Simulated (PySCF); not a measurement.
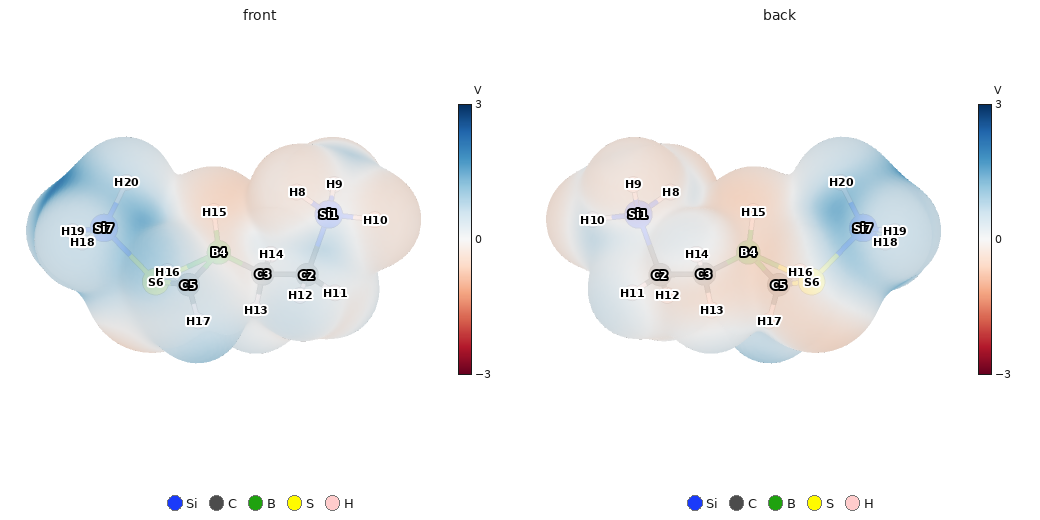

Figure. C$_{3}$H$_{13}$BSSi$_{2}$. The electrostatic potential painted on the density surface at 0.002 e/bohr³, seen from the front and from behind; red is negative and blue positive.

Geometry: GFN2-xTB.

Computed with PBE0/pcSseg-1, SCF density, gas phase, non-relativistic in PySCF 2.14.0.

```yaml
atoms:
  - { symbol: Si, position_ang: [-2.8865, 0.8180, 0.4295] }
  - { symbol: C, position_ang: [-2.1787, -0.6786, -0.4965] }
  - { symbol: C, position_ang: [-0.8328, -1.1823, 0.0511] }
  - { symbol: B, position_ang: [0.3172, -0.0867, -0.1059] }
  - { symbol: C, position_ang: [1.1065, 0.0111, -1.4478] }
  - { symbol: S, position_ang: [2.2026, -0.9819, -0.3450] }
  - { symbol: Si, position_ang: [3.5858, 0.5246, 0.3751] }
  - { symbol: H, position_ang: [-2.0914, 2.0230, 0.1846] }
  - { symbol: H, position_ang: [-2.9319, 0.5454, 1.8687] }
  - { symbol: H, position_ang: [-4.2537, 1.0579, -0.0471] }
  - { symbol: H, position_ang: [-2.9039, -1.4965, -0.4549] }
  - { symbol: H, position_ang: [-2.0588, -0.4283, -1.5533] }
  - { symbol: H, position_ang: [-0.5721, -2.1028, -0.4830] }
  - { symbol: H, position_ang: [-0.9745, -1.4643, 1.0983] }
  - { symbol: H, position_ang: [0.4282, 0.7795, 0.6828] }
  - { symbol: H, position_ang: [1.6130, 0.9121, -1.7776] }
  - { symbol: H, position_ang: [0.8363, -0.6126, -2.2931] }
  - { symbol: H, position_ang: [4.0840, 1.2042, -0.8168] }
  - { symbol: H, position_ang: [4.5986, -0.2801, 1.0369] }
  - { symbol: H, position_ang: [2.9072, 1.4490, 1.2715] }
```

> Where is the surface potential most negative and most positive?

The most negative region (about −0.6 V) lies over C3, S6 and H15, the most positive (about +1.9 V) over Si7.

Cost: the PBE0/pcSseg-1 NMR shielding run behind this (20 atoms in its input) took 3 min of wall time on one thread of Intel Xeon at 2.5 GHz, with a peak memory of 0.93 GiB. The host was shared with other jobs, which can slow a run.
